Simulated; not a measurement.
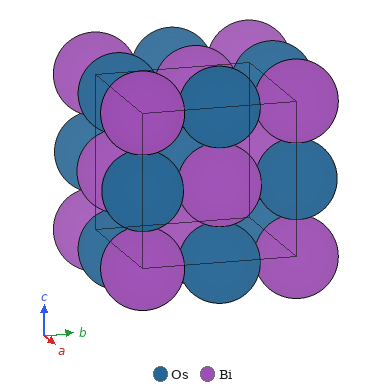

The crystal in a space-filling representation, seen slightly off an axis. The box is the conventional unit cell; atoms on or close to its faces, edges and corners are drawn wherever they repeat.

BiOs, rock salt (NaCl type), space group Fm-3m (No. 225), a = 5.592 Å, b = 5.592 Å, c = 5.592 Å, α = 90.00°, β = 90.00°, γ = 90.00°. Provenance: a structure type filled with these elements by a generator (whether the compound takes this form wasn't checked). Earlier steps of the study, as a rule a relaxation of our own, may have changed the cell and positions, so they can lie some per cent off the listed ones. It went into a calculation with the program.

This one geometry was computed with an electronic-structure code (DFT, plane waves, PAW) at five levels of theory: PBE, LDA, PBE with spin-orbit coupling, PBEsol and r2SCAN.

Which level gives the highest pressure at this volume, and what does that say about its equilibrium volume?

Answer. Highest: PBE with spin-orbit coupling (1.7 GPa), which points to the largest equilibrium volume. Lowest, with the smallest volume: LDA (-8.2 GPa). Levels within 0.5 GPa of each other can't be told apart.

How does the band gap change with the level of theory?

Answer. All levels give a metal.

Collect the results in a table.

Answer.
| level | cutoff (eV) | k-mesh of the run's cell | gap (eV) | pressure (GPa) |
| --- | --- | --- | --- | --- |
| PBE | 420 | 10×10×10 | metal | 0.0 |
| LDA | 420 | 10×10×10 | metal | -8.2 |
| PBE with spin-orbit coupling | 420 | 10×10×10 | metal | 1.7 |
| PBEsol | 420 | 10×10×10 | metal | -5.5 |
| r2SCAN | 500 | 10×10×10 | metal | -3.4 |

Gaps are taken on the k-mesh, the band path or extra points of each run.

Wall time of the runs with 2 atoms in the input: LDA single point, 1.3 s; PBEsol single point, 1.4 s; r2SCAN single point, 3.1 s; PBE single point with spin-orbit coupling, 9.8 s; PBE single point, 10 s. They ran on 2 threads of Arm Neoverse V2. Launch command: `dft run input.yaml --threads 2 --pin off --max-ram 2662MiB --backend cpu --events-out ev --progress --plain --runs-dir out`. This isn't a like-for-like benchmark. The hosts were shared, and the program was a development build.
